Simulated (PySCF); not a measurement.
# CH3NO (formamide): levels of theory compared

We compute a comparison of 6 runs (HF/STO-3G, HF/3-21G, B3LYP/6-31G*, B2PLYP/def2-TZVP, wB97M-V/def2-TZVP, SCS-MP2/def2-TZVP) of CH3NO (formamide). The job is set up through a Python script.

The results are computed with PySCF 2.14.0.

1 further run of the same task is left out (set aside as unsound or not needed).

## 1. The molecule

CH3NO has 6 atoms, charge 0, and is taken as a singlet. As SMILES, `NC=O`. The N1–H4 distance was set to 2.214 Å, away from the relaxed value. At this shape a bond of the SMILES string is far longer than usual.

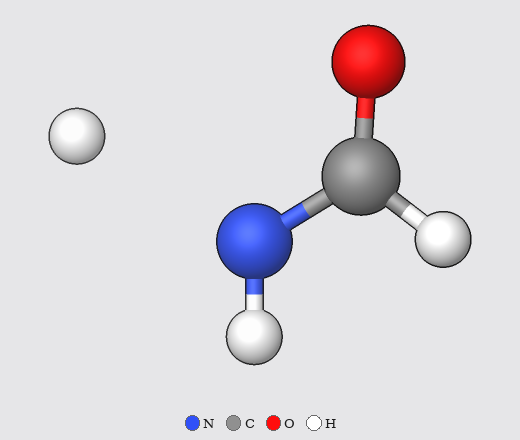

Viewed from a chosen angle; nitrogen blue, carbon grey, oxygen red, hydrogen white.

## 2. The energy at HF/STO-3G (run 1)

Contents of input.xyz:

```xyz
6
CH3NO
N      1.035668     0.177877    -0.094793
C      0.765698     1.330547     0.555917
O     -0.327942     1.671587     0.932757
H     -0.614220    -1.231790    -0.531520
H      1.968708    -0.050643    -0.384273
H      1.671838     1.947007     0.713007
```

Contents of calc.py:

```python
from pyscf import gto

mol = gto.M(
    atom='input.xyz',
    charge=0,
    basis='sto-3g',
    spin=0,
    verbose=3,
    max_memory=1860,
)

mf = mol.RHF()
mf.conv_tol = 1e-10
mf.kernel()
if not mf.converged:
    mf = mf.newton().run(mf.mo_coeff, mf.mo_occ)

etot = mf.e_tot
print('Final energy', etot)
```

On the command line:

```console
$ OMP_NUM_THREADS=1 python calc.py
```

The program printed:

```text
converged SCF energy = -166.351059117595
Final energy -166.35105911759462
```

Run time: 0.87 s. Hardware: 1 thread of Arm Neoverse V1, shared host; peak memory 0.12 GiB.

## 3. A single-point energy at HF/3-21G (run 2)

Contents of mol.xyz:

```xyz
6
CH3NO
N      1.035668     0.177877    -0.094793
C      0.765698     1.330547     0.555917
O     -0.327942     1.671587     0.932757
H     -0.614220    -1.231790    -0.531520
H      1.968708    -0.050643    -0.384273
H      1.671838     1.947007     0.713007
```

Contents of input.py:

```python
from pyscf import gto, scf

mol = gto.M(
    atom='mol.xyz',
    basis='3-21g',
    verbose=3,
    max_memory=1860,
    spin=0,
)

calc0 = scf.RHF(mol)
calc0.conv_tol = 1e-10
calc0.kernel()
if not calc0.converged:
    calc0 = calc0.newton().run(calc0.mo_coeff, calc0.mo_occ)

etot = calc0.e_tot
print('E(%s) = %.9f' % ('HF', etot))
```

On the command line:

```console
$ OMP_NUM_THREADS=1 python input.py
```

The program printed:

```text
converged SCF energy = -167.726791272367
E(HF) = -167.726791272
```

Wall time 0.7 s (1 thread of Arm Neoverse V1, shared host); peak memory 0.1 GiB.

Runs 3 to 4 aren't shown in full; the table further down has their settings and results.

## 4. The energy at wB97M-V/def2-TZVP (run 5)

Contents of job.py:

```python
from pyscf import gto, dft

mol = gto.Mole()
mol.atom = '''
N      1.035668     0.177877    -0.094793
C      0.765698     1.330547     0.555917
O     -0.327942     1.671587     0.932757
H     -0.614220    -1.231790    -0.531520
H      1.968708    -0.050643    -0.384273
H      1.671838     1.947007     0.713007
'''
mol.basis = 'def2-tzvp'
mol.max_memory = 1860
mol.charge = 0
mol.verbose = 3
mol.build()

myscf = dft.RKS(mol, xc='wb97m-v')
myscf.nlcgrids.level = 1
myscf.grids.level = 5
myscf.conv_tol = 1e-10
myscf.kernel()
if not myscf.converged:
    myscf = myscf.newton().run(myscf.mo_coeff, myscf.mo_occ)

e_tot = myscf.e_tot
print('E(%s) = %.9f' % ('WB97M-V', e_tot))
```

On the command line:

```console
$ OMP_NUM_THREADS=1 python job.py
```

The program printed:

```text
converged SCF energy = -169.694690984159
E(WB97M-V) = -169.694690984
```

It took 96 s on 1 thread of Arm Neoverse V1, shared host; peak memory 0.63 GiB.

## 5. The energy at SCS-MP2/def2-TZVP (run 6)

Contents of run.py:

```python
from pyscf import gto, mp

system = gto.Mole()
system.atom = '''
N      1.957129     0.336139    -0.179133
C      1.446960     2.514369     1.050531
O     -0.619721     3.158842     1.762655
H     -1.160708    -2.327746    -1.004427
H      3.720319    -0.095701    -0.726171
H      3.159316     3.679310     1.347388
'''
system.verbose = 3
system.spin = 0
system.unit = 'bohr'
system.basis = 'def2-tzvp'
system.max_memory = 1860
system.build()

hf = system.RHF()
hf.conv_tol = 1e-10
hf.kernel()
if not hf.converged:
    hf = hf.newton().run(hf.mo_coeff, hf.mo_occ)

pt = mp.MP2(hf, frozen=3).run()
etot = hf.e_tot + 1.2 * pt.e_corr_os + pt.e_corr_ss / 3
print('Final energy', etot)
```

On the command line:

```console
$ OMP_NUM_THREADS=1 python run.py
```

The program printed:

```text
converged SCF energy = -168.75759464149
E(RMP2) = -169.395546901059  E_corr = -0.637952259568655
E(SCS-RMP2) = -169.386499724134  E_corr = -0.628905082644086
Final energy -169.38649972413415
```

Wall time 3.9 s (1 thread of Arm Neoverse V1, shared host); peak memory 0.31 GiB.

## 6. The series

```tsv
run	level	integration grid	frozen core orbitals	energy (Eh)	dipole moment (D) of the reference	HOMO energy (eV)	LUMO energy (eV)	wall time
1	HF/STO-3G	–	–	-166.351059	2.76	-7.58	1.56	0.87 s
2	HF/3-21G	–	–	-167.726791	3.94	-10.49	-1.13	0.7 s
3	B3LYP/6-31G* (spherical functions)	5	–	-169.688734	3.16	-7.15	-4.80	8.4 s
4	B2PLYP/def2-TZVP	5	3	-169.640735	3.69	-9.01	-3.96	21 s
5	wB97M-V/def2-TZVP	5	–	-169.694691	3.55	-9.95	-3.09	96 s
6	SCS-MP2/def2-TZVP	–	3	-169.386500	4.06	-11.12	-1.95	3.9 s
```

## 7. Results

```
                                          quantity          value
                               run 6: total energy  -169.38650 Eh
       run 6: dipole moment (Hartree–Fock density)         4.06 D
        run 6: HOMO energy (Hartree–Fock orbitals)      -11.12 eV
        run 6: LUMO energy (Hartree–Fock orbitals)       -1.95 eV
      run 6: HOMO–LUMO gap (Hartree–Fock orbitals)        9.17 eV
run 6: correlation energy (3 core orbitals frozen)     -628.9 mEh
```

Over runs 1, 2, 3, 4, 5 the dipole moment (its size) runs from 2.76 D (HF/STO-3G) to 3.94 D (HF/3-21G). Over runs 1, 2, 3, 4, 5 the HOMO–LUMO gap runs from 2.35 eV (B3LYP/6-31G*) to 9.36 eV (HF/3-21G). The two ends differ in method and basis. Totals of different functionals can't be ranked against each other. In run 1 the basis is minimal, so the values are rough. In runs 1, 2, 3, 4, 5, 6 a closed-shell determinant meets a far-stretched bond, which it describes badly. All runs together took 2.2 min, the longest 96 s.
